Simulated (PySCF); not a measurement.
# Run report: C$_{6}$H$_{12}$BNS, NMR shielding calculation

C$_{6}$H$_{12}$BNS, computed with GIAO PBE0/pcSseg-1 NMR shielding, non-relativistic, gas phase (PySCF 2.14.0).

The geometry comes from this level: GFN2-xTB. It belongs to a series of runs on one base structure; here: H on C replaced by allyl. Figures and captions count atoms from 1; the log counts them from 0 in places.

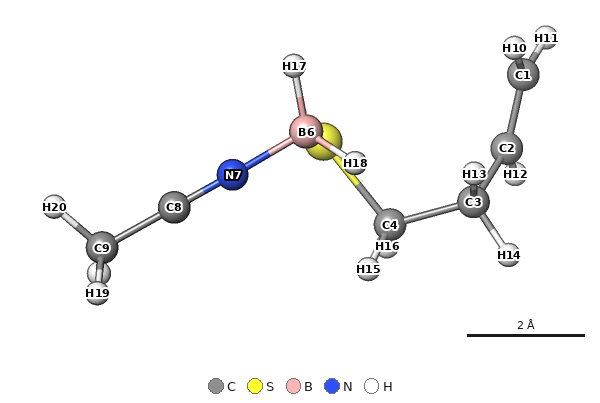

Fig. 1: The structure as given in the input (ball-and-stick view, seen at a tilt; atoms are numbered from 1 in the order of the input). Bond lengths as drawn: B–H 1.18 Å, B–N 1.48 Å, B–S 1.93 Å, C–C 1.32 to 1.53 Å, C–H 1.08 to 1.10 Å, C–N 1.15 Å and C–S 1.83 Å.

### Summary

- outcome: converged
- total energy: −713.038478 hartree
- HOMO: −5.53 eV
- LUMO: −0.76 eV
- dipole moment: 7.73 D
- isotropic shielding, C: 42.3 to 184.0 ppm
- isotropic shielding, S: 539.2 ppm
- isotropic shielding, B: 129.5 ppm
- isotropic shielding, N: 32.1 ppm
- isotropic shielding, H: 26.0 to 29.7 ppm
- hardware: 1 CPU thread, shared host
- wall time: 96 s
- peak memory: 1 GiB

### Input
```
{"job": {"kind": "nmr", "xc": "PBE0", "basis": "pcSseg-1"}, "charge": 0, "multiplicity": 1}
C     -3.680953     0.039466     0.885959
C     -3.155307    -0.382603    -0.247652
C     -2.027369     0.295227    -0.957327
C     -0.761848    -0.559846    -0.915363
S     -0.102906    -0.741335     0.781240
B      0.788127     0.948152     1.038547
N      2.180055     0.596236     0.694966
C      3.201949     0.125038     0.450512
C      4.449178    -0.501400     0.149544
H     -3.328310     0.934220     1.372208
H     -4.475938    -0.492272     1.381251
H     -3.510767    -1.294087    -0.711945
H     -1.823896     1.262215    -0.493435
H     -2.297238     0.461828    -2.005948
H      0.023011    -0.127300    -1.537163
H     -0.971963    -1.572817    -1.259732
H      0.769590     1.250935     2.182046
H      0.407690     1.769772     0.276985
H      5.003197     0.094742    -0.575803
H      5.038054    -0.594259     1.062322
H      4.266725    -1.494968    -0.262279
```

The first line tells a small driver script what to run in PySCF; the rest is the geometry in Å.

Run as:
```bash
OMP_NUM_THREADS=1 python <driver script> task.json out
```

### The program's output
```
coarse grid: 17728 points
cycle   1  E = -712.8905886208  dE =  1.072e+00  |g| = 5.386e-01  |ddm| = 4.028e+00
cycle   2  E = -712.7275139460  dE =  1.631e-01  |g| = 1.014e+00  |ddm| = 1.618e+00
cycle   3  E = -712.9758994580  dE = -2.484e-01  |g| = 1.869e-01  |ddm| = 9.587e-01
cycle   4  E = -712.9829119513  dE = -7.012e-03  |g| = 6.662e-02  |ddm| = 1.698e-01
cycle   5  E = -712.9838065199  dE = -8.946e-04  |g| = 1.545e-02  |ddm| = 5.964e-02
cycle   6  E = -712.9838724853  dE = -6.597e-05  |g| = 3.370e-03  |ddm| = 2.145e-02
cycle   7  E = -712.9838756924  dE = -3.207e-06  |g| = 6.958e-04  |ddm| = 5.198e-03
final grid: 165664 points
cycle   8  E = -713.0384505054  dE = -5.198e-05  |g| = 1.024e-02  |ddm| = 3.628e-02
cycle   9  E = -713.0384412574  dE =  9.248e-06  |g| = 1.193e-02  |ddm| = 2.107e-02
cycle  10  E = -713.0384776350  dE = -3.638e-05  |g| = 1.772e-03  |ddm| = 1.250e-02
cycle  11  E = -713.0384783367  dE = -7.017e-07  |g| = 5.187e-04  |ddm| = 1.607e-03
cycle  12  E = -713.0384783865  dE = -4.971e-08  |g| = 2.247e-04  |ddm| = 5.527e-04
cycle  13  E = -713.0384783974  dE = -1.099e-08  |g| = 6.535e-05  |ddm| = 2.074e-04
cycle  14  E = -713.0384783984  dE = -1.007e-09  |g| = 1.918e-05  |ddm| = 7.728e-05
cycle  15  E = -713.0384783985  dE = -8.731e-11  |g| = 4.055e-06  |ddm| = 1.759e-05
```

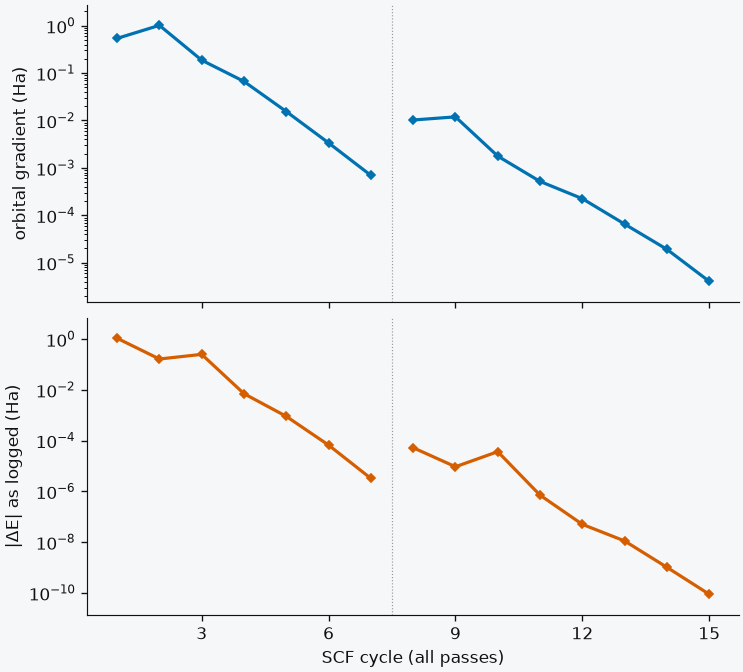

Fig. 2: Convergence of the self-consistent field: orbital gradient and size of the energy change against the SCF cycle. The dotted line marks the change from a coarse to the final integration grid. The first 7 cycles use a coarse grid, the final grid takes over at cycle 8, and the field converges after 15 cycles in all.

```
converged SCF energy = -713.0384783985

GIAO shielding tensors (ppm)
atom      isotropic    diamagn.    paramagn.     s11        s22        s33       span
  0 C       60.642     252.512    -191.870    -52.576     77.764    156.736    209.312
  1 C       42.285     257.315    -215.030    -76.687     48.034    155.509    232.196
  2 C      146.864     248.916    -102.052    137.359    147.047    156.186     18.827
  3 C      149.556     253.593    -104.037    139.558    146.646    162.465     22.907
  4 S      539.213    1062.070    -522.857    419.241    534.099    664.299    245.058
  5 B      129.455     194.445     -64.990    119.259    128.336    140.769     21.510
  6 N       32.102     334.213    -302.111   -143.474   -104.685    344.465    487.938
  7 C       62.307     274.803    -212.496    -23.662    -10.848    221.430    245.092
  8 C      183.950     249.530     -65.580    174.349    177.234    200.268     25.919
  9 H       26.367      31.996      -5.629     22.360     25.814     30.927      8.567
 10 H       26.273      27.322      -1.049     23.103     25.655     30.060      6.957
 11 H       25.973      30.500      -4.527     23.268     26.097     28.554      5.286
 12 H       29.692      33.514      -3.822     25.850     30.121     33.107      7.257
 13 H       29.253      30.844      -1.591     24.686     27.300     35.772     11.087
 14 H       29.110      35.741      -6.631     22.730     29.783     34.819     12.089
 15 H       29.590      34.892      -5.302     23.961     28.307     36.503     12.542
 16 H       29.242      31.259      -2.017     24.350     29.906     33.469      9.119
 17 H       29.519      33.052      -3.533     25.290     31.114     32.152      6.862
 18 H       29.336      25.800       3.536     24.434     26.952     36.622     12.188
 19 H       29.226      24.445       4.781     24.284     26.958     36.435     12.151
 20 H       29.205      30.047      -0.842     24.279     27.864     35.470     11.191
```

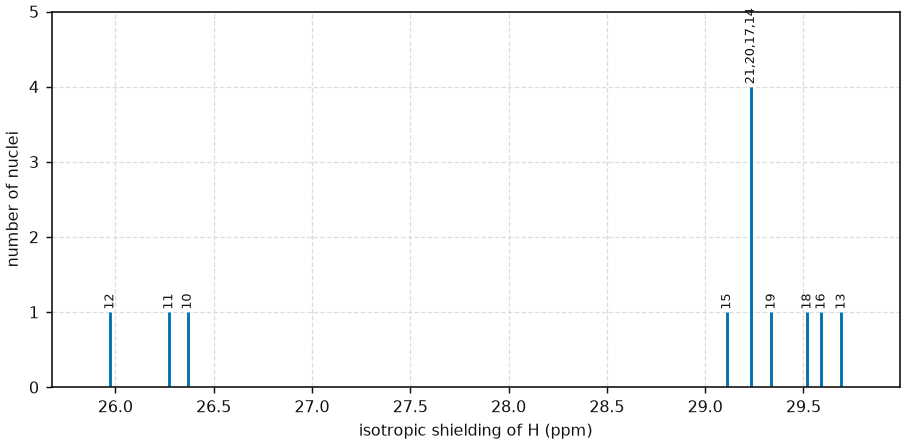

Fig. 3: Isotropic shieldings of the hydrogen nuclei in this fixed geometry, labelled by atom number; shielding grows to the right, so chemical shift grows to the left. The least shielded is H12 (26.0 ppm), the most shielded H13 (29.7 ppm).

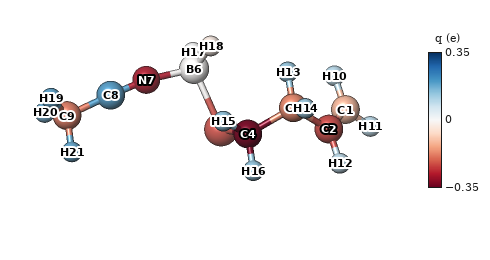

Fig. 4: Mulliken charges, as the colour of each atom (ball-and-stick view, seen at a tilt; atoms are numbered from 1 in the order of the input). By element: C −0.33 to +0.20, S −0.23, B 0.00, N −0.28 and H −0.03 to +0.19 e.

Hardware: one thread of Arm Neoverse N1. The machine was shared with other jobs.
